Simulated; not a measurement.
**InP: relaxing cell and atoms and single point**

The task, for InP: 2 runs in a chain (relaxing cell and atoms and single point).

Computed with an electronic-structure code (DFT r2SCAN, scalar-relativistic, plane waves, PAW, and further levels as typed in the inputs, unless a step's input says otherwise).

## Step 1: The structure to begin with

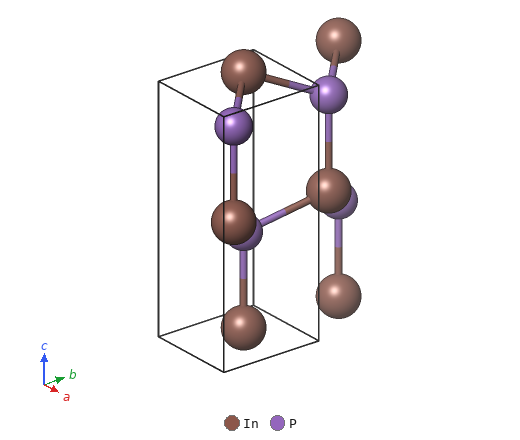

Start, viewed slightly off an axis; indium brown, phosphorus purple. 1×2×1 cells are drawn. Atoms on the faces are drawn again on the opposite ones.

Structure file:

```
CELL_PARAMETERS angstrom
4.14980 0.00000 0.00000
-2.07490 3.59383 0.00000
0.00000 0.00000 6.77659
ATOMIC_POSITIONS crystal
In 0.33333 0.66667 0.00000
In 0.66667 0.33333 0.50000
P 0.33333 0.66667 0.37500
P 0.66667 0.33333 0.87500
```

## Step 2: Relaxing cell and atoms: InP, no spin

input.yaml

```yaml
crystal:
  lattice:
    - [4.14979757, 0.0, 0.0]
    - [-2.074898785, 3.5938301162, 0.0]
    - [0.0, 0.0, 6.77659105]
  atoms:
    - { symbol: In, position: [0.3333333333, 0.6666666667, 0.0] }
    - { symbol: In, position: [0.6666666667, 0.3333333333, 0.5] }
    - { symbol: P, position: [0.3333333333, 0.6666666667, 0.375] }
    - { symbol: P, position: [0.6666666667, 0.3333333333, 0.875] }
scf:
  occupations: { method: gaussian, width: 0.01 }
output:
  forces: true
  stress: true
hamiltonian:
  xc: r2scan
kpoints:
  mp_grid: { grid: [8, 8, 5] }
relax:
  f_tol: 0.002
  cell: { stress_tol: 0.03 }
```

Started as:

```bash
$ dft run input.yaml --threads 12 --pin off --max-ram 24576MiB --backend cpu --events-out ev --progress --plain --runs-dir out
```

Log:

```text
Warning: RAYON_NUM_THREADS=12 ignored (pool sized by the plan → 12); use --threads N
Engine: dft, x86_64-unknown-linux-gnu
Pseudopotentials: kind: paw
Pseudopotential: In, paw, valence charge 13, recommended cutoff 500 eV (meta_gga), In.paw
Pseudopotential: P, paw, valence charge 5, recommended cutoff 500 eV (meta_gga), P.paw
Functional definition: r2SCAN
  parameter k0 = 0.174
  parameter k1 = 0.065
  parameter a1 = 4.9479
  exchange = r2scan_x(k0 = k0, k1 = k1, a1 = a1)
  correlation = r2scan_c
Crystal: 4 atoms, lattice volume = 101.064 Å³
Basis set: ecut = 500 eV, 2539 PW (Γ), exchange–correlation on 128×128×200 points (64 copies of the dense FFT grid, shifted against one another)
Bands: 22, of which v1, the nominal top of the filled ones, is band 18 counted from 1 (17 counted from 0)
Symmetry: 12 space group operations
Space group: P63mc (ITA 186), of the structure as read, at distance tolerance 4.7e-5 Å
k-points: 30 of 320 (time reversal used)
Non-local potential: In, projectors of the file, l = 0: 2, l = 1: 2, l = 2: 2, l = 3: 2
Non-local potential: P, projectors of the file, l = 0: 2, l = 1: 2, l = 2: 2
PAW form: soft (Blöchl's): semilocal exchange-correlation on the pseudo side does not see the compensation charge
PAW frozen core: In, regenerated for the run's functional (the file was generated under x = pbe(κ = 0.804, μ = 0.2195149727645171), c = pbe(β = 0.06672455060314922))
PAW frozen core: P, regenerated for the run's functional (the file was generated under x = pbe(κ = 0.804, μ = 0.2195149727645171), c = pbe(β = 0.06672455060314922))
PAW one-centre angular grid: In, 590 points (default); XC on 289 of its mesh's 2783 points in the sphere
PAW one-centre angular grid: P, 302 points (default); XC on 160 Gauss nodes
Initial density: superposition of atomic densities (neutral atoms: chi_scale 0, normalization atom), corrected by the library's trained network
Initial wavefunctions: pseudopotential atomic-orbital guess
Functional: x = r2scan, c = r2scan; τ floored in thin density (d = 2e-4 eV/Å³)
SCF iter   1: F=—  HF=-12743.433606 eV  |F-HF|=—  |Δ(HF+E_count)|=         —  Δρ=6.80e-3  dr2=3.53e-2  dr2_τ=2.23e-2  ethr=1.77e-3  ⟨swp⟩=7.8  Hψ=3693  notcnv=0
preconditioner: auto → Resta (q_TF=auto, 2.297 Å⁻¹)  ε∞=3.5  [insulator: Δε(μ)=1.172 eV  Ē_g=14.060 eV  σ=0.010 eV  W_gap=1.00  n_scr=22 (ndim 8)  ℏωp=22.2 eV  f_vac=0.032  D(μ)=0.00/eV (n_scr^D=0)  ε∞_Penn≈3.5]
SCF iter   2: F=—  HF=-12743.448333 eV  |F-HF|=—  |Δ(HF+E_count)|=   1.47e-2  Δρ=2.53e-3  dr2=3.90e-3  dr2_τ=1.99e-4  ethr=9.80e-5  ⟨swp⟩=3.4  Hψ=1741  notcnv=0
SCF iter   3: F=—  HF=-12743.448631 eV  |F-HF|=—  |Δ(HF+E_count)|=   2.98e-4  Δρ=8.97e-4  dr2=6.15e-4  dr2_τ=1.50e-5  ethr=1.08e-5  ⟨swp⟩=2.9  Hψ=1241  notcnv=0
SCF iter   4: F=—  HF=-12743.448780 eV  |F-HF|=—  |Δ(HF+E_count)|=   1.49e-4  Δρ=1.06e-4  dr2=1.68e-5  dr2_τ=4.44e-7  ethr=1.71e-6  ⟨swp⟩=2.8  Hψ=1006  notcnv=0
SCF iter   5: F=—  HF=-12743.448784 eV  |F-HF|=—  |Δ(HF+E_count)|=   4.37e-6  Δρ=2.39e-5  dr2=4.99e-7  dr2_τ=1.42e-8  ethr=4.66e-8  ⟨swp⟩=2.0  Hψ=1192  notcnv=0
SCF iter   6: F=-12743.448784 eV  HF=-12743.448784 eV  |F-HF|=3.47e-9  |Δ(HF+E_count)|=   8.36e-9  Δρ=5.08e-6  dr2=3.77e-8  dr2_τ=2.76e-9  ethr=2.78e-10  ⟨swp⟩=5.4  Hψ=2609  notcnv=0
SCF 1 converged in 6 iterations: F = -12743.448784 eV  dr2 = 3.77e-8
relax step   1: F+E_penalty+E_count = -12743.44878412 eV  Δ(F+E_penalty+E_count) = +0.000e0 eV  max|allowed force component| = 2.094e-2 eV/Å  Δτ_max = 0.0000 Å  P = +1.386 GPa  Ω = 101.064 Å³  (6 SCF iters, dr2 threshold 1.00e-7 eV, accepted)
Crystal: 4 atoms, lattice volume = 103.594 Å³
Basis set: ecut = 500 eV, 2647 PW (Γ), exchange–correlation on 128×128×200 points (64 copies of the dense FFT grid, shifted against one another)
Initial density: handed on by an earlier stage of this run
Initial wavefunctions: those handed on with the density
iter 1 solved again at ethr=3.42e-6 eV; its pass at ethr=3.10e-3 eV (dr2=1.23e-3 eV) is discarded
SCF iter   1: F=—  HF=-12743.436245 eV  |F-HF|=—  |Δ(HF+E_count)|=         —  Δρ=8.86e-4  dr2=1.18e-3  dr2_τ=7.78e-3  ethr=3.42e-6  ⟨swp⟩=2.5  Hψ=4552  notcnv=0
automatic band count: iteration 1 solves 21 bands in place of 22: the levels show a gap, and the empty bands left out lie too high to hold charge; the band table lists the bands solved (type scf.n_extra_bands for more)
preconditioner: auto → Resta (q_TF=auto, 2.288 Å⁻¹)  ε∞=3.6  [insulator: Δε(μ)=1.081 eV  Ē_g=13.502 eV  σ=0.010 eV  W_gap=1.00  n_scr=22 (ndim 8)  ℏωp=21.9 eV  f_vac=0.033  D(μ)=0.00/eV (n_scr^D=0)  ε∞_Penn≈3.6]
SCF iter   2: F=—  HF=-12743.457032 eV  |F-HF|=—  |Δ(HF+E_count)|=   2.08e-2  Δρ=8.49e-4  dr2=1.30e-3  dr2_τ=8.82e-6  ethr=3.28e-6  ⟨swp⟩=3.7  Hψ=1388  notcnv=0
SCF iter   3: F=—  HF=-12743.456789 eV  |F-HF|=—  |Δ(HF+E_count)|=   2.43e-4  Δρ=3.45e-4  dr2=1.83e-4  dr2_τ=2.78e-6  ethr=3.28e-6  ⟨swp⟩=2.0  Hψ=903  notcnv=0
SCF iter   4: F=—  HF=-12743.456807 eV  |F-HF|=—  |Δ(HF+E_count)|=   1.78e-5  Δρ=7.79e-5  dr2=6.05e-6  dr2_τ=1.57e-7  ethr=5.08e-7  ⟨swp⟩=2.1  Hψ=900  notcnv=0
SCF iter   5: F=—  HF=-12743.456810 eV  |F-HF|=—  |Δ(HF+E_count)|=   2.83e-6  Δρ=4.17e-5  dr2=3.23e-6  dr2_τ=3.65e-8  ethr=1.68e-8  ⟨swp⟩=2.0  Hψ=1138  notcnv=0
SCF iter   6: F=—  HF=-12743.456810 eV  |F-HF|=—  |Δ(HF+E_count)|=   3.24e-7  Δρ=3.04e-5  dr2=1.24e-6  dr2_τ=1.14e-8  ethr=8.98e-9  ⟨swp⟩=2.4  Hψ=1180  notcnv=0
SCF iter   7: F=-12743.456809 eV  HF=-12743.456809 eV  |F-HF|=1.29e-7  |Δ(HF+E_count)|=   9.70e-8  Δρ=1.40e-5  dr2=3.07e-7  dr2_τ=3.27e-9  ethr=1.11e-9  ⟨swp⟩=3.7  Hψ=2345  notcnv=0
SCF 2 converged in 7 iterations: F = -12743.456809 eV  dr2 = 3.07e-7
relax step   2: F+E_penalty+E_count = -12743.45680934 eV  Δ(F+E_penalty+E_count) = -8.025e-3 eV  max|allowed force component| = 1.349e-2 eV/Å  Δτ_max = 0.0041 Å  P = -0.367 GPa  Ω = 103.594 Å³  energy of the carried Pulay correction = -2.381e-4 eV  (7 SCF iters, dr2 threshold 4.00e-7 eV, accepted)
Crystal: 4 atoms, lattice volume = 103.072 Å³
Basis set: ecut = 500 eV, 2623 PW (Γ), exchange–correlation on 128×128×200 points (64 copies of the dense FFT grid, shifted against one another)
iter 1 solved again at ethr=2.31e-7 eV; its pass at ethr=3.10e-3 eV (dr2=8.30e-5 eV) is discarded
SCF iter   1: F=—  HF=-12743.456411 eV  |F-HF|=—  |Δ(HF+E_count)|=         —  Δρ=3.00e-4  dr2=9.07e-5  dr2_τ=6.53e-4  ethr=2.31e-7  ⟨swp⟩=3.7  Hψ=4526  notcnv=0
automatic band count: iteration 1 solves 21 bands in place of 22: the levels show a gap, and the empty bands left out lie too high to hold charge; the band table lists the bands solved (type scf.n_extra_bands for more)
preconditioner: auto → Resta (q_TF=auto, 2.290 Å⁻¹)  ε∞=3.6  [insulator: Δε(μ)=1.090 eV  Ē_g=13.519 eV  σ=0.010 eV  W_gap=1.00  n_scr=22 (ndim 8)  ℏωp=21.9 eV  f_vac=0.028  D(μ)=0.00/eV (n_scr^D=0)  ε∞_Penn≈3.6]
SCF iter   2: F=—  HF=-12743.457713 eV  |F-HF|=—  |Δ(HF+E_count)|=   1.30e-3  Δρ=2.15e-4  dr2=7.06e-5  dr2_τ=6.34e-7  ethr=2.31e-7  ⟨swp⟩=2.8  Hψ=1287  notcnv=0
SCF iter   3: F=—  HF=-12743.457704 eV  |F-HF|=—  |Δ(HF+E_count)|=   8.89e-6  Δρ=8.27e-5  dr2=8.91e-6  dr2_τ=2.52e-7  ethr=1.96e-7  ⟨swp⟩=2.0  Hψ=824  notcnv=0
SCF iter   4: F=—  HF=-12743.457706 eV  |F-HF|=—  |Δ(HF+E_count)|=   1.62e-6  Δρ=1.88e-5  dr2=4.55e-7  dr2_τ=1.75e-8  ethr=2.48e-8  ⟨swp⟩=2.4  Hψ=1010  notcnv=0
SCF iter   5: F=-12743.457706 eV  HF=-12743.457706 eV  |F-HF|=2.93e-8  |Δ(HF+E_count)|=   2.04e-7  Δρ=6.36e-6  dr2=6.74e-8  dr2_τ=1.22e-9  ethr=1.11e-9  ⟨swp⟩=5.0  Hψ=2542  notcnv=0
SCF 3 converged in 5 iterations: F = -12743.457706 eV  dr2 = 6.74e-8
relax step   3: F+E_penalty+E_count = -12743.45770575 eV  Δ(F+E_penalty+E_count) = -8.964e-4 eV  max|allowed force component| = 8.942e-4 eV/Å  Δτ_max = 0.0025 Å  P = -0.021 GPa  Ω = 103.072 Å³  energy of the carried Pulay correction = -1.895e-4 eV  (5 SCF iters, dr2 threshold 4.00e-7 eV, accepted)
Crystal: 4 atoms, lattice volume = 103.037 Å³
iter 1 solved again at ethr=1.31e-9 eV; its pass at ethr=3.10e-3 eV (dr2=4.73e-7 eV) is discarded
SCF iter   1: F=—  HF=-12743.457707 eV  |F-HF|=—  |Δ(HF+E_count)|=         —  Δρ=2.23e-5  dr2=5.16e-7  dr2_τ=3.11e-6  ethr=1.31e-9  ⟨swp⟩=3.4  Hψ=4362  notcnv=0
automatic band count: iteration 1 solves 21 bands in place of 22: the levels show a gap, and the empty bands left out lie too high to hold charge; the band table lists the bands solved (type scf.n_extra_bands for more)
preconditioner: auto → Resta (q_TF=auto, 2.290 Å⁻¹)  ε∞=3.6  [insulator: Δε(μ)=1.097 eV  Ē_g=13.521 eV  σ=0.010 eV  W_gap=1.00  n_scr=22 (ndim 8)  ℏωp=21.9 eV  f_vac=0.028  D(μ)=0.00/eV (n_scr^D=0)  ε∞_Penn≈3.6]
SCF iter   2: F=—  HF=-12743.457713 eV  |F-HF|=—  |Δ(HF+E_count)|=   6.52e-6  Δρ=1.49e-5  dr2=3.16e-7  dr2_τ=3.86e-9  ethr=1.31e-9  ⟨swp⟩=2.3  Hψ=1178  notcnv=0
SCF iter   3: F=—  HF=-12743.457713 eV  |F-HF|=—  |Δ(HF+E_count)|=   3.01e-8  Δρ=6.57e-6  dr2=5.80e-8  dr2_τ=9.65e-10  ethr=8.78e-10  ⟨swp⟩=2.0  Hψ=769  notcnv=0
SCF iter   4: F=-12743.457713 eV  HF=-12743.457713 eV  |F-HF|=7.17e-10  |Δ(HF+E_count)|=   6.28e-9  Δρ=1.18e-6  dr2=1.80e-9  dr2_τ=3.34e-11  ethr=7.50e-12  ⟨swp⟩=4.1  Hψ=2894  notcnv=0
SCF 4 converged in 4 iterations: F = -12743.457713 eV  dr2 = 1.80e-9
relax step   4: F+E_penalty+E_count = -12743.45771327 eV  Δ(F+E_penalty+E_count) = -7.524e-6 eV  max|allowed force component| = 3.900e-4 eV/Å  Δτ_max = 0.0002 Å  P = +0.001 GPa  Ω = 103.037 Å³  energy of the carried Pulay correction = -1.862e-4 eV  (4 SCF iters, dr2 threshold 2.70e-9 eV, accepted)
Initial wavefunctions: pseudopotential atomic-orbital guess (no wavefunctions were taken with the density)
iter 1 solved again at ethr=1.58e-7 eV; its pass at ethr=3.10e-3 eV (dr2=5.70e-5 eV) is discarded
SCF iter   1: F=—  HF=-12743.457907 eV  |F-HF|=—  |Δ(HF+E_count)|=         —  Δρ=1.51e-5  dr2=2.95e-8  dr2_τ=1.59e-7  ethr=1.58e-7  ⟨swp⟩=4.0  Hψ=5840  notcnv=0
eigensolver tolerance schedule: the retry pair's looser diagonalisation over-reported the residual by 1932.49 of it (diagonalisation noise at 0.11 of the residual, at the tolerance the schedule requests for it); recorded, not acted on — ethr = c·dr2/N_el stays at c = 1.0e-1
preconditioner: auto → Resta (q_TF=auto, 2.290 Å⁻¹)  ε∞=3.5  [insulator: Δε(μ)=1.098 eV  Ē_g=13.900 eV  σ=0.010 eV  W_gap=1.00  n_scr=22 (ndim 8)  ℏωp=21.9 eV  f_vac=0.028  D(μ)=0.00/eV (n_scr^D=0)  ε∞_Penn≈3.5]
SCF iter   2: F=—  HF=-12743.457910 eV  |F-HF|=—  |Δ(HF+E_count)|=   2.61e-6  Δρ=7.87e-6  dr2=9.17e-9  dr2_τ=7.02e-9  ethr=8.19e-11  ⟨swp⟩=3.3  Hψ=1390  notcnv=0
SCF iter   3: F=—  HF=-12743.457910 eV  |F-HF|=—  |Δ(HF+E_count)|=   6.73e-8  Δρ=8.60e-7  dr2=6.42e-10  dr2_τ=1.58e-10  ethr=2.55e-11  ⟨swp⟩=2.0  Hψ=1200  notcnv=0
SCF iter   4: F=—  HF=-12743.457910 eV  |F-HF|=—  |Δ(HF+E_count)|=  1.98e-10  Δρ=2.01e-7  dr2=4.23e-11  dr2_τ=2.44e-12  ethr=1.78e-12  ⟨swp⟩=2.0  Hψ=887  notcnv=0
SCF iter   5: F=-12743.457910 eV  HF=-12743.457910 eV  |F-HF|=0.00e0  |Δ(HF+E_count)|=  1.82e-11  Δρ=5.03e-8  dr2=3.69e-12  dr2_τ=1.03e-13  ethr=1.00e-12  ⟨swp⟩=7.0  Hψ=3252  notcnv=0
SCF 5 converged in 5 iterations: F = -12743.457910 eV  dr2 = 3.69e-12
relax step   5: F+E_penalty+E_count = -12743.45790973 eV  Δ(F+E_penalty+E_count) = -1.965e-4 eV  max|allowed force component| = 3.814e-4 eV/Å  Δτ_max = 0.0000 Å  P = +0.003 GPa  Ω = 103.037 Å³  stress off target by 3.18e-3 GPa  SCF on the basis re-selected at this cell (its energy is not comparable with the rows above)  (5 SCF iters)
basis re-selected at this cell: Δ(F+E_penalty+E_count) = -1.965e-4 eV, ΔP = +0.002 GPa vs the last step (what re-selecting the basis moved, of the pressure what is left beyond the Pulay correction that the steps carried, after the strain that the cell walked since its last selection, with what the two solves' SCF thresholds leave and, on support functions, any second-order correction that the steps lacked; it is no measure of the basis error at this ecutwfc). This SCF's stress stands 3.18e-3 GPa from its target on what of the cell is left free (relax.cell.stress_tol is 3.00e-2 GPa) and its largest allowed force component is 3.81e-4 eV/Å (relax.f_tol is 2.00e-3 eV/Å): within both
SCF converged after 5 iterations
Free energy (F): -12743.457910 eV
Harris-Foulkes:  -12743.457910 eV  (|F-HF|=0.00e0)
Internal energy: -12743.457910 eV  (E = F + TS)
E sigma→0 (E₀):  -12743.457910 eV
Fermi energy:    7.120165 eV
--- Per-component energies (eV) ---
  E_band       = -131.950427
  E_kinetic    = 625.418789
  E_local      = -2832.323244  (includes V_loc(G=0)·N_el)
  E_nonlocal   = 803.072921
  E_hartree    = 1119.111996
  E_xc         = -517.510749
  E_vxc        = -341.774790  (∫ρ·V_xc dr)
  E_paw        = -9522.857344  (= ΣΔE_a)
  E_vpaw       = -644.974407  (= ΣTr[D̂ρ^β])
  E_aug_tail   = 0.000017  (compensation charges beyond the density's cutoff)
  E_vtau       = 20.406317  (kinetic-family band-sum trace: ∫τ·v_τ [+ j·A + Jᵃ·Aᵃ] dr)
  E_ewald      = -2420.119703
  E_core_change = 1.749407  (= ΣΔE_core)
  E_smearing   = -0.000000  (= −TS)
  E_closure    = -0.000000  (closes the sum)
  Σ components = -12743.457910   (vs F -12743.457910, Δ=0.00e0)
--- Forces (eV/Å), atoms counted from 1 ---
  atom   1  In    -0.00000000    -0.00000000    -0.00038075
  atom   2  In    -0.00000000     0.00000000    -0.00038075
  atom   3  P      0.00000000    -0.00000000     0.00038208
  atom   4  P      0.00000000     0.00000000     0.00038208
  max |Σ_I F_I| component: 2.66e-6 eV/Å
--- Stress (GPa, compression-positive) ---
        0.002758      -0.000000      -0.000000
        0.000000       0.002758       0.000000
       -0.000000       0.000000       0.003179
  P = ⅓ Tr σ = 0.0029 GPa (0.029 kbar)
--- Relaxed structure (4 steps of the walk, 4 accepted, 1 SCFs on fresh bases) ---
  F+E_penalty+E_count = -12743.45790973 eV   max|allowed force component| = 3.814e-4 eV/Å   (the final SCF, on the basis selected at the relaxed cell)
  cell:  # Å, volume = 103.0373 Å³
    - [4.169018434949188, 3.66039150740719e-33, 1.1438723460647469e-34]
    - [-2.084509217474594, 3.610475873511639, -6.515671235303827e-34]
    - [0.0, 1.4943485742445911e-33, 6.845357972348086]
  atoms:
    - { symbol: In, position: [0.3333333333333333, 0.6666666666666666, 0.00025082713038970485] }
    - { symbol: In, position: [0.6666666666666666, 0.3333333333333333, 0.5002508271303897] }
    - { symbol: P, position: [0.3333333333333333, 0.6666666666666666, 0.37474917286961035] }
    - { symbol: P, position: [0.6666666666666666, 0.3333333333333333, 0.8747491728696102] }
```

Wall time 66 s (12 threads of Intel Xeon at 2.50GHz (Skylake/Cascade Lake), shared host); peak memory 0.79 GiB.

Relaxation path:

```
step  energy from step 1 (eV/cell)  largest force component (eV/Å)  pressure (GPa)  volume (Å³)
   1                        0.0000                          0.0209            1.39       101.06
   2                       -0.0080                          0.0135           -0.37       103.59
   3                       -0.0089                          0.0009           -0.02       103.07
   4                       -0.0089                          0.0004            0.00       103.04
   5                       -0.0091                          0.0004            0.00       103.04
```

Step 1 is the start. Step 5 repeats the geometry before it on a plane-wave basis chosen anew for that cell, so its energy need not be comparable with the rows above.

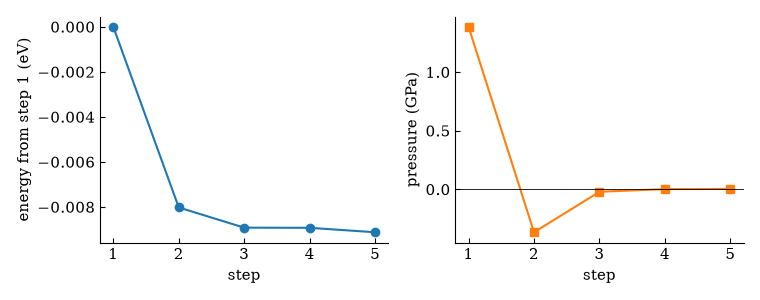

Energy and pressure along the relaxation.

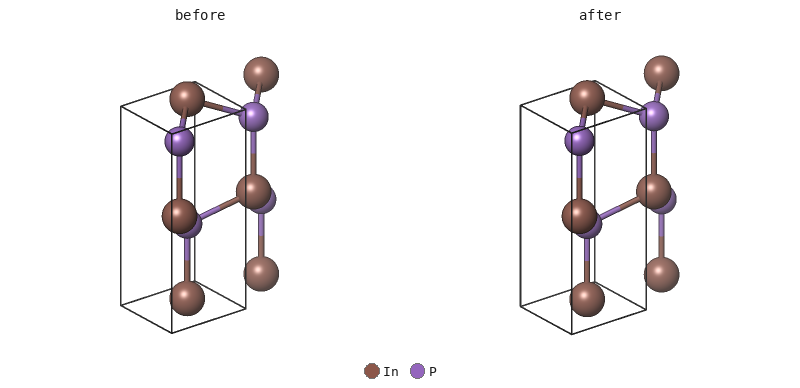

The structure before (left) and after (right) the relaxation, drawn at the same scale. The change is too small to see at this scale.

|  | before | after | change |
| --- | --- | --- | --- |
| a (Å) | 4.150 | 4.169 | +0.5 % |
| b (Å) | 4.150 | 4.169 | +0.5 % |
| c (Å) | 6.777 | 6.845 | +1.0 % |
| volume (Å³/atom) | 25.27 | 25.76 | +2.0 % |
| shortest distance (Å) | 2.541 | 2.556 | +0.6 % |
| space group (0.01 Å) | P6_3mc | P6_3mc | same |

The run keeps the 12 symmetry operations of the start, so it could not have lowered the symmetry.

## Step 3: Single point: HSE06 with spin-orbit coupling, mesh 6×6×4

It takes the final geometry of step 2.

input.yaml

```yaml
crystal:
  lattice:
    - [4.1690184349, 0.0, 0.0]
    - [-2.0845092175, 3.6104758735, 0.0]
    - [0.0, 0.0, 6.8453579723]
  atoms:
    - { symbol: In, position: [0.3333333333, 0.6666666667, 0.0002508271] }
    - { symbol: In, position: [0.6666666667, 0.3333333333, 0.5002508271] }
    - { symbol: P, position: [0.3333333333, 0.6666666667, 0.3747491729] }
    - { symbol: P, position: [0.6666666667, 0.3333333333, 0.8747491729] }
scf:
  occupations: { method: gaussian, width: 0.01 }
  n_extra_bands: 10
output:
  eigenvalues: true
  eigenstates:
    kpoints:
      - [0, 0, 0]
      - [0.5, 0, 0]
      - [0, 0, 0.5]
      - [0.5, 0, 0.5]
      - [0.3333333333333, 0.3333333333333, 0]
      - [0.3333333333333, 0.3333333333333, 0.5]
      - [0.3333, 0, 0]
      - [0.02, 0, 0]
      - [0, 0, 0.04]
      - [0.04, 0, 0]
      - [0, 0, 0.08]
    e_range: [-4, 4]
hamiltonian:
  xc: hse06
  pseudopotentials: { kind: paw_fr }
kpoints:
  mp_grid: { grid: [6, 6, 4] }
magnetization:
  noncollinear: true
  spin_orbit: true
```

Started as:

```bash
$ dft run input.yaml --threads 12 --pin off --max-ram 24576MiB --backend cpu --events-out ev --progress --plain --runs-dir out
```

Log, shortened:

```text
Warning: RAYON_NUM_THREADS=12 ignored (pool sized by the plan → 12); use --threads N
scf.n_extra_bands = 10 over 36 filled bands (N_el = 36.0): the run solves 46 bands
[...]
Pseudopotentials: kind: paw_fr
Pseudopotential: In, paw_fr, valence charge 13, recommended cutoff 420 eV (normal), In.paw#standard-fr
Pseudopotential: P, paw_fr, valence charge 5, recommended cutoff 420 eV (normal), P.paw#standard-fr
Functional definition: HSE06
[...]
non-collinear run that drives no moment, with spin-orbit: no starting moment large enough to seed its density (crystal.atoms[].spin), no starting occupations that ask for one, no magnetisation constraint and no magnetic field, so the semilocal B_xc is pinned to zero
Crystal: 4 atoms, lattice volume = 103.037 Å³
Basis set: ecut = 420 eV, 1985 PW (Γ)
Bands: 46, of which v1, the nominal top of the filled ones, is band 36 counted from 1 (35 counted from 0)
[...]
SCF iter   2: F=-12713.068409 eV  HF=-12713.068409 eV  |F-HF|=9.33e-9  |Δ(HF+E_count)|=   1.50e-7  Δρ=7.70e-6  dr2=7.33e-8  dr2_m=0.00e0 (ungated)  ethr=8.47e-11  |M|=0.00e0 ∫|m|=0.00e0 μB  |m|>n=0.0e0 m-floor=0.0e0 τ_xc=0.0e0  ⟨swp⟩=3.7  Hψ=4820  notcnv=0
[...]
hybrid outer 2: dexx = +2.218e-7 eV, tail = 1.74e-7 eV, Δε = 2.10e-3 eV (about 2.96e-4 eV left of the loop's levels)
NSCF: frozen V_eff on 11 k-points
hybrid SCF converged: 2 outer / 9 inner (+8 warm-up), last move |dexx| = 2.22e-7 eV, tail = 1.74e-7 eV
Magnetization: |M| = 0.0000 μB,  M = (+0.0000, +0.0000, +0.0000) μB
Absolute magnetization: 0.0000 μB (∫|m|)
  site 0: m = (+0.0000, +0.0000, +0.0000) μB, |m| = 0.0000 μB  (R = 1.05 Å)
  site 1: m = (+0.0000, +0.0000, +0.0000) μB, |m| = 0.0000 μB  (R = 1.05 Å)
  site 2: m = (+0.0000, +0.0000, +0.0000) μB, |m| = 0.0000 μB  (R = 1.05 Å)
  site 3: m = (+0.0000, +0.0000, +0.0000) μB, |m| = 0.0000 μB  (R = 1.05 Å)
Free energy (F): -12713.068409 eV
Frozen-core exchange: fock
[...]
E sigma→0 (E₀):  -12713.068409 eV
Fermi energy:    7.069465 eV
[...]
--- Band table (eV; the first three rows and the last of 21) ---
[...]
```

It took 17 min on 12 threads of Intel Xeon at 2.50GHz (Skylake/Cascade Lake), shared host; peak memory 6.8 GiB.

## Step 4: Results

```
step                           level  k mesh  volume (Å³/atom)  pressure (GPa)  energy (eV)  gap on the mesh (eV)    time
   2                          r2SCAN   8×8×5             25.76             0.0   -12743.458                   n/a    66 s
   3  HSE06 with spin-orbit coupling   6×6×4             25.76             n/a   -12713.068                  1.39  17 min
```

Totals of different systems or levels have different zeros; only balanced differences at one level mean anything.

| quantity | value |
| --- | --- |
| relaxed cell, step 2 | a = 4.169 Å, b = 4.169 Å, c = 6.845 Å, α = 90.00°, β = 90.00°, γ = 120.00° |

**Reading.** The rows set the runs side by side; convergence of the settings was not tested in this session.
